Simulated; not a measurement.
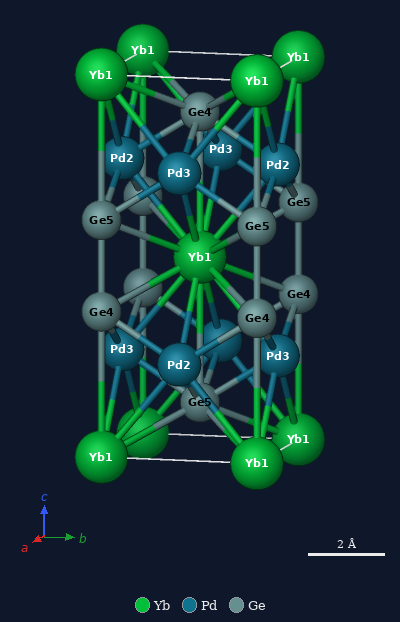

*The structure (ball-and-stick view of the cell 2 times as large as that of the calculation, set on its symmetry axes, seen slightly off an axis; atoms are numbered from 1 in the order of the input). An atom can appear more than once, as a periodic image.*

**Single-point calculation, with input and output: YbGe₂Pd₂ (part 1 of 2)**

System: YbGe₂Pd₂ (I4/mmm, 5 atoms in the cell).
Method: DFT, PBE, plane waves, PAW, spin-orbit coupling.

The structure was built on a prototype by a generator; it need not be a known phase. Figures and captions count atoms from 1; the log counts them from 0 in places.

## Log
```
Engine: dft, aarch64-unknown-linux-gnu
Pseudopotentials: kind: paw_fr
Pseudopotential: Yb, paw_fr, valence charge 24, recommended cutoff 420 eV (normal), Yb.paw#standard-fr
Pseudopotential: Pd, paw_fr, valence charge 18, recommended cutoff 420 eV (normal), Pd.paw#standard-fr
Pseudopotential: Ge, paw_fr, valence charge 14, recommended cutoff 420 eV (normal), Ge.paw#standard-fr
Functional definition: PBE
  parameter kappa = 0.804
  parameter beta = 0.06672455060314922
  exchange = pbe_x(kappa = kappa, mu = beta*pi^2/3)
  correlation = pbe_c(beta = beta)
non-collinear run that drives no moment, with spin-orbit: no starting moment large enough to seed its density (crystal.atoms[].spin), no starting occupations that ask for one, no magnetisation constraint and no magnetic field, so the semilocal B_xc is pinned to zero
Crystal: 5 atoms, lattice volume = 91.777 Å³
Basis set: ecut = 699.3326265218916 eV, 3821 PW (Γ), exchange–correlation on 108×108×108 points (8 copies of the dense FFT grid, shifted against one another)
Bands: 106, of which v1, the nominal top of the filled ones, is band 88 counted from 1 (87 counted from 0)
Symmetry: 16 space group operations + 16 with time reversal
Magnetic group: BNS 139.532 (UNI 1192), of the structure as read, at distance tolerance 4.5e-5 Å
k-points: 59 of 512
Projection manifold: j_resolved (fully-relativistic pseudo-atomic orbitals)
Non-local potential: Yb, projectors of the file, l = 0: 3, l = 1: 4, l = 2: 4, l = 3: 6
Non-local potential: Pd, projectors of the file, l = 0: 2, l = 1: 4, l = 2: 4, l = 3: 2
Non-local potential: Ge, projectors of the file, l = 0: 2, l = 1: 4, l = 2: 6, l = 3: 2
PAW form: soft (Blöchl's): semilocal exchange-correlation on the pseudo side does not see the compensation charge
PAW one-centre angular grid: Yb, 590 points (default); XC on 64 Gauss nodes
PAW one-centre angular grid: Pd, 590 points (default); XC on 64 Gauss nodes
PAW one-centre angular grid: Ge, 590 points (default); XC on 64 Gauss nodes
Initial density: superposition of atomic densities (chi_scale 0.1, normalization cell, long waves kept (reshape's long-wave potential 0.01 eV rms))
Initial wavefunctions: pseudopotential atomic-orbital guess
Functional: x = pbe(κ = 0.804, μ = 0.2195149727645171), c = pbe(β = 0.06672455060314922)
SCF iter   1: F=—  HF=-36364.431582 eV  |F-HF|=—  |Δ(HF+E_count)|=         —  Δρ=2.20e-1  dr2=7.79e1  dr2_m=0.00e0 (ungated)  ethr=3.10e-3  |M|=0.00e0 ∫|m|=0.00e0 μB  |m|>n=0.0e0 m-floor=0.0e0 τ_xc=0.0e0  β_m=0.30  ⟨swp⟩=7.5  Hψ=17107  notcnv=0  defer=62
preconditioner: auto → Kerker (q_TF=auto, 2.709 Å⁻¹)  [metal: Δε(μ)=0.039 eV  Ē_g=14.956 eV  σ=0.050 eV  W_gap=0.41  n_scr=32 (ndim 8)  ℏωp=32.4 eV  f_vac=0.000  D(μ)=2.98/eV (n_scr^D=22)]
spin=Noncollinear: Kerker preconditioning applied to the charge; magnetization (m_x, m_y, m_z) channels mix plain (no charge-response kernel on spin).
SCF iter   2: F=—  HF=-36357.555061 eV  |F-HF|=—  |Δ(HF+E_count)|=    6.88e0  Δρ=2.75e-1  dr2=6.84e1  dr2_m=0.00e0 (ungated)  ethr=3.10e-3  |M|=0.00e0 ∫|m|=0.00e0 μB  |m|>n=0.0e0 m-floor=0.0e0 τ_xc=0.0e0  β_m=0.20  ⟨swp⟩=4.5  Hψ=7699  notcnv=0  defer=700
SCF iter   3: F=—  HF=-36357.638319 eV  |F-HF|=—  |Δ(HF+E_count)|=   8.33e-2  Δρ=1.01e-1  dr2=1.32e1  dr2_m=0.00e0 (ungated)  ethr=3.10e-3  |M|=0.00e0 ∫|m|=0.00e0 μB  |m|>n=0.0e0 m-floor=0.0e0 τ_xc=0.0e0  β_m=0.21  ⟨swp⟩=4.2  Hψ=8705  notcnv=0  defer=576
SCF iter   4: F=—  HF=-36356.119703 eV  |F-HF|=—  |Δ(HF+E_count)|=    1.52e0  Δρ=8.32e-2  dr2=7.83e0  dr2_m=0.00e0 (ungated)  ethr=3.10e-3  |M|=0.00e0 ∫|m|=0.00e0 μB  |m|>n=0.0e0 m-floor=0.0e0 τ_xc=0.0e0  β_m=0.54  ⟨swp⟩=3.0  Hψ=4919  notcnv=0  defer=684
SCF iter   5: F=—  HF=-36354.915942 eV  |F-HF|=—  |Δ(HF+E_count)|=    1.20e0  Δρ=5.74e-2  dr2=3.29e0  dr2_m=0.00e0 (ungated)  ethr=3.10e-3  |M|=0.00e0 ∫|m|=0.00e0 μB  |m|>n=0.0e0 m-floor=0.0e0 τ_xc=0.0e0  β_m=0.76  ⟨swp⟩=3.0  Hψ=4616  notcnv=0  defer=704
SCF iter   6: F=—  HF=-36354.564381 eV  |F-HF|=—  |Δ(HF+E_count)|=   3.52e-1  Δρ=2.82e-2  dr2=8.74e-1  dr2_m=0.00e0 (ungated)  ethr=3.10e-3  |M|=0.00e0 ∫|m|=0.00e0 μB  |m|>n=0.0e0 m-floor=0.0e0 τ_xc=0.0e0  β_m=0.60  ⟨swp⟩=3.0  Hψ=4440  notcnv=0  defer=720
SCF iter   7: F=—  HF=-36354.542851 eV  |F-HF|=—  |Δ(HF+E_count)|=   2.15e-2  Δρ=1.08e-2  dr2=7.29e-2  dr2_m=0.00e0 (ungated)  ethr=9.93e-4  |M|=0.00e0 ∫|m|=0.00e0 μB  |m|>n=0.0e0 m-floor=0.0e0 τ_xc=0.0e0  β_m=0.49  ⟨swp⟩=3.0  Hψ=5849  notcnv=0  defer=712
SCF iter   8: F=—  HF=-36354.549598 eV  |F-HF|=—  |Δ(HF+E_count)|=   6.75e-3  Δρ=5.93e-3  dr2=1.87e-2  dr2_m=0.00e0 (ungated)  ethr=8.28e-5  |M|=0.00e0 ∫|m|=0.00e0 μB  |m|>n=0.0e0 m-floor=0.0e0 τ_xc=0.0e0  β_m=0.39  ⟨swp⟩=2.9  Hψ=5578  notcnv=0  defer=712
SCF iter   9: F=—  HF=-36354.544363 eV  |F-HF|=—  |Δ(HF+E_count)|=   5.24e-3  Δρ=7.71e-3  dr2=4.73e-2  dr2_m=0.00e0 (ungated)  ethr=2.13e-5  |M|=0.00e0 ∫|m|=0.00e0 μB  |m|>n=0.0e0 m-floor=0.0e0 τ_xc=0.0e0  β_m=0.69  ⟨swp⟩=1.8  Hψ=3470  notcnv=0  defer=710
SCF iter  10: F=—  HF=-36354.539022 eV  |F-HF|=—  |Δ(HF+E_count)|=   5.34e-3  Δρ=2.71e-3  dr2=4.87e-3  dr2_m=0.00e0 (ungated)  ethr=2.13e-5  |M|=0.00e0 ∫|m|=0.00e0 μB  |m|>n=0.0e0 m-floor=0.0e0 τ_xc=0.0e0  β_m=0.70  ⟨swp⟩=2.5  Hψ=4385  notcnv=0  defer=708
SCF iter  11: F=—  HF=-36354.538456 eV  |F-HF|=—  |Δ(HF+E_count)|=   5.66e-4  Δρ=3.26e-3  dr2=9.82e-3  dr2_m=0.00e0 (ungated)  ethr=5.54e-6  |M|=0.00e0 ∫|m|=0.00e0 μB  |m|>n=0.0e0 m-floor=0.0e0 τ_xc=0.0e0  β_m=0.44  ⟨swp⟩=2.0  Hψ=4635  notcnv=0  defer=708
SCF iter  12: F=—  HF=-36354.538115 eV  |F-HF|=—  |Δ(HF+E_count)|=   3.41e-4  Δρ=2.71e-4  dr2=3.72e-5  dr2_m=0.00e0 (ungated)  ethr=5.54e-6  |M|=0.00e0 ∫|m|=0.00e0 μB  |m|>n=0.0e0 m-floor=0.0e0 τ_xc=0.0e0  β_m=0.72  ⟨swp⟩=1.4  Hψ=3079  notcnv=0  defer=708
SCF iter  13: F=—  HF=-36354.538123 eV  |F-HF|=—  |Δ(HF+E_count)|=   8.45e-6  Δρ=3.10e-4  dr2=5.86e-5  dr2_m=0.00e0 (ungated)  ethr=4.23e-8  |M|=0.00e0 ∫|m|=0.00e0 μB  |m|>n=0.0e0 m-floor=0.0e0 τ_xc=0.0e0  β_m=0.72  ⟨swp⟩=3.1  Hψ=7663  notcnv=0  defer=708
SCF iter  14: F=—  HF=-36354.538112 eV  |F-HF|=—  |Δ(HF+E_count)|=   1.14e-5  Δρ=2.99e-4  dr2=8.82e-5  dr2_m=0.00e0 (ungated)  ethr=4.23e-8  |M|=0.00e0 ∫|m|=0.00e0 μB  |m|>n=0.0e0 m-floor=0.0e0 τ_xc=0.0e0  β_m=0.58  ⟨swp⟩=2.0  Hψ=4862  notcnv=0  defer=708
SCF iter  15: F=—  HF=-36354.538109 eV  |F-HF|=—  |Δ(HF+E_count)|=   2.77e-6  Δρ=2.69e-5  dr2=5.29e-7  dr2_m=0.00e0 (ungated)  ethr=4.23e-8  |M|=0.00e0 ∫|m|=0.00e0 μB  |m|>n=0.0e0 m-floor=0.0e0 τ_xc=0.0e0  β_m=0.65  ⟨swp⟩=1.2  Hψ=2833  notcnv=0  defer=708
SCF iter  16: F=—  HF=-36354.538109 eV  |F-HF|=—  |Δ(HF+E_count)|=   3.54e-7  Δρ=1.07e-4  dr2=1.15e-5  dr2_m=0.00e0 (ungated)  ethr=6.01e-10  |M|=0.00e0 ∫|m|=0.00e0 μB  |m|>n=0.0e0 m-floor=0.0e0 τ_xc=0.0e0  β_m=0.65  ⟨swp⟩=3.0  Hψ=7356  notcnv=0  defer=708
SCF iter  17: F=—  HF=-36354.538109 eV  |F-HF|=—  |Δ(HF+E_count)|=   4.04e-7  Δρ=9.27e-6  dr2=1.15e-7  dr2_m=0.00e0 (ungated)  ethr=6.01e-10  |M|=0.00e0 ∫|m|=0.00e0 μB  |m|>n=0.0e0 m-floor=0.0e0 τ_xc=0.0e0  β_m=0.58  ⟨swp⟩=2.8  Hψ=5554  notcnv=0  defer=708
SCF iter  18: F=-36354.538109 eV  HF=-36354.538109 eV  |F-HF|=3.67e-9  |Δ(HF+E_count)|=   3.33e-9  Δρ=2.71e-6  dr2=6.23e-9  dr2_m=0.00e0 (ungated)  ethr=1.14e-10  |M|=0.00e0 ∫|m|=0.00e0 μB  |m|>n=0.0e0 m-floor=0.0e0 τ_xc=0.0e0  ⟨swp⟩=19.1  Hψ=31714  notcnv=0
SCF 1 converged in 18 iterations: F = -36354.538109 eV  dr2 = 6.23e-9
  greatest PAW one-centre occupation: 0.999 electrons in one spin orbital (limit 2), on the Pd atom at site 2 (counted from 0), in its partial waves of l = 0
```

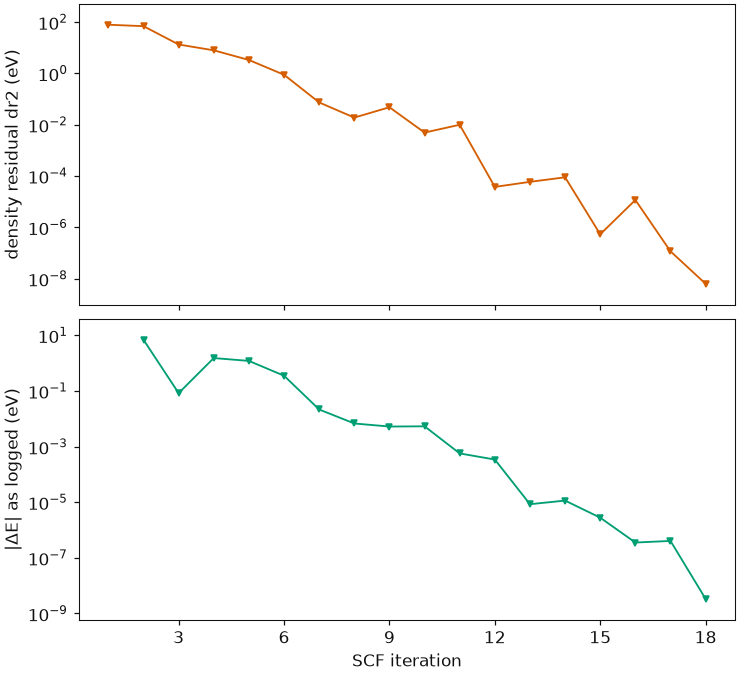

*Convergence of the self-consistent field: density residual dr2 and size of the energy change against the SCF iteration.*

The residual falls unevenly and jumps up by a factor of two or more 3 times on the way down.

```
SCF converged after 18 iterations
Magnetization: |M| = 0.0000 μB,  M = (+0.0000, +0.0000, +0.0000) μB
Absolute magnetization: 0.0000 μB (∫|m|)
  site 0: m = (+0.0000, +0.0000, +0.0000) μB, |m| = 0.0000 μB  (R = 1.34 Å)
  site 1: m = (+0.0000, +0.0000, +0.0000) μB, |m| = 0.0000 μB  (R = 1.03 Å)
  site 2: m = (+0.0000, +0.0000, +0.0000) μB, |m| = 0.0000 μB  (R = 1.03 Å)
  site 3: m = (+0.0000, +0.0000, +0.0000) μB, |m| = 0.0000 μB  (R = 1.01 Å)
  site 4: m = (+0.0000, +0.0000, +0.0000) μB, |m| = 0.0000 μB  (R = 1.01 Å)
Free energy (F): -36354.538109 eV
Harris-Foulkes:  -36354.538109 eV  (|F-HF|=3.67e-9)
Internal energy: -36354.529860 eV  (E = F + TS)
E sigma→0 (E₀):  -36354.533985 eV
Entropy (-TS):   -0.008249 eV (-1.650 meV/atom)
Fermi energy:    15.380372 eV
--- Per-component energies (eV) ---
  E_band       = -463.727640
  E_kinetic    = 1612.624092
  E_local      = -13843.602198  (includes V_loc(G=0)·N_el)
  E_nonlocal   = 1808.312848
  E_hartree    = 5941.041732
  E_xc         = -656.687319
  E_vxc        = -762.533466  (∫ρ·V_xc dr)
  E_paw        = -18908.874161  (= ΣΔE_a)
  E_vpaw       = -1160.616727  (= ΣTr[D̂ρ^β])
  E_aug_tail   = 0.000082  (compensation charges beyond the density's cutoff)
  E_ewald      = -12307.344937
  E_smearing   = -0.008249  (= −TS)
  E_closure    = 0.000000  (closes the sum)
  Σ components = -36354.538109   (vs F -36354.538109, Δ=0.00e0)
--- Forces (eV/Å), atoms counted from 1 ---
  atom   1  Yb     0.00000000     0.00000000     0.00000000
  atom   2  Pd     0.00000000    -0.00000000     0.00000000
  atom   3  Pd    -0.00000000     0.00000000     0.00000000
  atom   4  Ge     0.00000000     0.00000000    -0.00692025
  atom   5  Ge     0.00000000     0.00000000     0.00692025
  max |Σ_I F_I| component: 3.47e-18 eV/Å
--- Stress (GPa, compression-positive) ---
        2.480650       0.000000      -0.000000
        0.000000       2.480650       0.000000
        0.000000      -0.000000       2.421450
  P = ⅓ Tr σ = 2.4609 GPa (24.609 kbar)
--- Band table (eV; the first three rows and the last of 59) ---
  k-point 0: bands = ["-69.4496", "-69.4496", "-69.4384", "-69.4384", "-38.3051", "-38.3051", "-38.2674", "-38.2674", "-36.2991", "-36.2991", "-33.8664", "-33.8664", "-33.8253", "-33.8253", "-33.8083", "-33.8083", "-33.7783", "-33.7783", "-13.1017", "-13.1017", "-9.4417", "-9.4417", "-9.3994", "-9.3994", "-9.3823", "-9.3823", "-9.3711", "-9.3711", "-8.8697", "-8.8697", "-8.8500", "-8.8500", "-8.7929", "-8.7929", "-8.7791", "-8.7791", "-8.7777", "-8.7777", "-8.7683", "-8.7683", "-6.9061", "-6.9061", "-6.9034", "-6.9034", "4.1948", "4.1948", "7.2762", "7.2762", "9.4826", "9.4826", "10.6367", "10.6367", "10.6857", "10.6857", "10.8426", "10.8426", "12.0415", "12.0415", "12.2186", "12.2186", "12.4197", "12.4197", "12.6713", "12.6713", "13.1899", "13.1899", "13.2207", "13.2207", "13.8549", "13.8549", "13.9021", "13.9021", "13.9237", "13.9237", "14.0439", "14.0439", "14.6128", "14.6128", "14.6630", "14.6630", "15.1516", "15.1516", "15.2015", "15.2015", "15.2527", "15.2527", "15.2623", "15.2623", "15.9351", "15.9351", "17.1439", "17.1439", "17.2306", "17.2306", "17.8340", "17.8340", "19.2744", "19.2744", "20.2260", "20.2260", "20.3223", "20.3223", "20.6143", "20.6143", "21.7788", "21.7788"]
  k-point 1: bands = ["-69.4488", "-69.4488", "-69.4392", "-69.4392", "-38.3024", "-38.3024", "-38.2703", "-38.2703", "-36.2989", "-36.2989", "-33.8607", "-33.8607", "-33.8235", "-33.8235", "-33.8104", "-33.8104", "-33.7841", "-33.7841", "-13.1038", "-13.1038", "-9.4418", "-9.4418", "-9.3996", "-9.3996", "-9.3823", "-9.3823", "-9.3713", "-9.3713", "-8.8700", "-8.8700", "-8.8500", "-8.8500", "-8.7928", "-8.7928", "-8.7792", "-8.7792", "-8.7782", "-8.7782", "-8.7683", "-8.7683", "-6.9153", "-6.9153", "-6.9054", "-6.9054", "4.4010", "4.4010", "7.3151", "7.3151", "9.7030", "9.7030", "10.3772", "10.3772", "10.8014", "10.8014", "11.0189", "11.0189", "11.6365", "11.6365", "12.2144", "12.2144", "12.5790", "12.5790", "12.8148", "12.8148", "13.0052", "13.0052", "13.1038", "13.1038", "13.2155", "13.2155", "13.8724", "13.8724", "13.9124", "13.9124", "13.9177", "13.9177", "14.5490", "14.5490", "14.9331", "14.9331", "15.1290", "15.1290", "15.2074", "15.2074", "15.2584", "15.2584", "15.2652", "15.2652", "15.3916", "15.3916", "16.1364", "16.1364", "18.1484", "18.1484", "18.4800", "18.4800", "19.8659", "19.8659", "20.0201", "20.0201", "20.9323", "20.9323", "21.1084", "21.1084", "22.1005", "22.1005"]
  k-point 2: bands = ["-69.4468", "-69.4468", "-69.4412", "-69.4412", "-38.2959", "-38.2959", "-38.2771", "-38.2771", "-36.2983", "-36.2983", "-33.8525", "-33.8525", "-33.8234", "-33.8234", "-33.8137", "-33.8137", "-33.7902", "-33.7902", "-13.1085", "-13.1085", "-9.4422", "-9.4422", "-9.4005", "-9.4005", "-9.3825", "-9.3825", "-9.3714", "-9.3714", "-8.8706", "-8.8706", "-8.8503", "-8.8503", "-8.7924", "-8.7924", "-8.7797", "-8.7797", "-8.7786", "-8.7786", "-8.7686", "-8.7686", "-6.9361", "-6.9361", "-6.9095", "-6.9095", "4.8850", "4.8850", "7.4084", "7.4084", "9.7587", "9.7587", "10.4841", "10.4841", "11.1527", "11.1527", "11.3279", "11.3279", "11.4436", "11.4436", "11.4702", "11.4702", "12.3329", "12.3329", "12.5554", "12.5554", "12.6889", "12.6889", "12.8599", "12.8599", "13.2608", "13.2608", "13.8712", "13.8712", "13.8929", "13.8929", "13.9130", "13.9130", "14.3100", "14.3100", "14.5903", "14.5903", "15.0074", "15.0074", "15.2133", "15.2133", "15.2485", "15.2485", "15.2635", "15.2635", "15.2702", "15.2702", "15.5140", "15.5140", "18.8582", "18.8582", "19.5774", "19.5774", "19.7035", "19.7035", "20.1671", "20.1671", "20.3515", "20.3515", "21.0640", "21.0640", "21.6681", "21.6681"]
  k-point 58: bands = ["-69.4496", "-69.4496", "-69.4384", "-69.4384", "-38.3051", "-38.3051", "-38.2675", "-38.2675", "-36.2992", "-36.2992", "-33.8664", "-33.8664", "-33.8252", "-33.8252", "-33.8081", "-33.8081", "-33.7783", "-33.7783", "-13.1022", "-13.1022", "-9.4416", "-9.4416", "-9.3993", "-9.3993", "-9.3823", "-9.3823", "-9.3711", "-9.3711", "-8.8699", "-8.8699", "-8.8515", "-8.8515", "-8.7931", "-8.7931", "-8.7797", "-8.7797", "-8.7754", "-8.7754", "-8.7678", "-8.7678", "-6.9107", "-6.9107", "-6.9054", "-6.9054", "5.0302", "5.0302", "5.9031", "5.9031", "9.6332", "9.6332", "10.7080", "10.7080", "10.8191", "10.8191", "10.8551", "10.8551", "11.4029", "11.4029", "12.0410", "12.0410", "12.1567", "12.1567", "12.2750", "12.2750", "13.1761", "13.1761", "13.8306", "13.8306", "13.8533", "13.8533", "13.8868", "13.8868", "14.0361", "14.0361", "14.2764", "14.2764", "14.4727", "14.4727", "15.2215", "15.2215", "15.2307", "15.2307", "15.2834", "15.2834", "15.3459", "15.3459", "15.8998", "15.8998", "16.7678", "16.7678", "18.0787", "18.0787", "18.2358", "18.2358", "19.0380", "19.0380", "19.1247", "19.1247", "19.2174", "19.2174", "19.9792", "19.9792", "20.6877", "20.6877", "20.9444", "20.9444"]
```

The run behind this (5 atoms in its input) took 81 s of wall time on 8 threads of Arm Neoverse V1, with a peak memory of 3.2 GiB. Launch command: `dft run input.yaml --threads 8 --pin off --max-ram 15360MiB --backend cpu --events-out ev --progress --plain --runs-dir out`. The host was shared with other jobs. The program was a development build.
